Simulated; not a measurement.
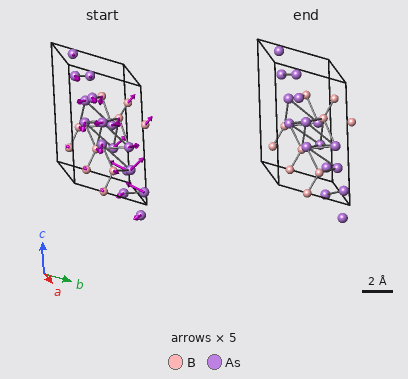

The structure of solid BAs2 (a generated structure, set up in P1) (coarse preliminary run) before (left) and after (right) a relaxation, at one scale. The purple arrows give the displacements (the part carried along by the change of the cell is left out), 5 times their true length.

The picture is a ball-and-stick view of the cell of the calculation, reduced to other axes, repeated 2 × 1 × 1 with one cell outlined, seen slightly off an axis. Lengths and directions refer to the drawn axes.

These are results of an electronic-structure code, DFT PBE, scalar-relativistic, plane waves, PAW, not measurements.

Input file:
```yaml
crystal:
  lattice:
    - [3.7003071103, -3.7196849954, 2.0832800455]
    - [3.6833068938, 3.7554271794, -1.9904809608]
    - [-3.5948223093, 3.790090745, 6.1881193231]
  atoms:
    - { symbol: B, position: [0.3347606378, -0.0260501648, 0.3248323839] }
    - { symbol: B, position: [0.8244272453, 0.9965886324, 0.8526173687] }
    - { symbol: B, position: [0.1851976474, 0.0296629891, 0.179669445] }
    - { symbol: B, position: [0.6724111964, 0.9973101865, 0.6511074318] }
    - { symbol: As, position: [0.7536990387, 0.7836846021, 0.0089280319] }
    - { symbol: As, position: [0.2637378915, 0.7601548968, 0.516802107] }
    - { symbol: As, position: [0.2683040106, 0.2189475407, 0.9914856387] }
    - { symbol: As, position: [0.7551041886, 0.2537475284, 0.4904746473] }
    - { symbol: As, position: [0.6230008477, 0.7386035575, 0.370443803] }
    - { symbol: As, position: [0.090352484, 0.7279784714, 0.8603736216] }
    - { symbol: As, position: [0.8560893146, 0.266423678, 0.1175660186] }
    - { symbol: As, position: [0.3729154974, 0.2529480819, 0.6356995026] }
basis:
  ecutwfc: 420
kpoints:
  mp_grid: { grid: [4, 4, 4] }
hamiltonian:
  xc: pbe
scf:
  occupations: { method: gaussian, width: 0.2 }
  lower_state_search: "off"
output:
  forces: true
  stress: true
  eigenvalues: true
relax:
  adjacent_minimum: "off"
  f_tol: 0.025
  max_steps: 60
  cell: { stress_tol: 0.25 }
```

Run as
```bash
dft run input.yaml --threads 1 --pin off --max-ram 2560MiB --backend cpu --events-out ev --progress --plain --runs-dir out
```

What changed between the two?

The run was cut off at its time limit before the relaxation converged, so the last structure is only a point on the way. The largest move relative to the cell is that of As10, 0.32 Å along [−1 −1 0]. Largest moves by element: As 0.32 Å, B 0.16 Å. Cell: a 5.624 → 5.753 Å (+2.3 %), b 5.645 → 5.553 Å (−1.6 %), c 8.098 → 8.335 Å (+2.9 %), α 108.5° → 106.6°, β 104.4° → 105.7°, γ 98.1° → 98.4°. Volume +4.0 %. Near-neighbour distances that change, for instance: As8–As9 3.220 → 3.665 Å, B1–As12 2.538 → 2.222 Å, As8–As9 (another image) 2.725 → 2.434 Å, B1–B3 1.349 → 1.626 Å. Among the angles between lasting bonds that change: B2–B4–As12 113.8° → 124.8°, B1–B3–As11 137.5° → 128.1°, As5–B3–As7 103.0° → 111.3°. The space group stays P1 (No. 1). The energy falls by 2.246 eV per cell of the calculation in 3 geometry steps. The largest force component goes from 11 to 0.39 eV/Å. The pressure goes from 0.49 to −0.41 GPa. The run took 8.7 min on 1 thread of Intel(R) Xeon(R) Processor @ 2.50GHz (Skylake/Cascade Lake) (shared host), peak memory 0.76 GiB.
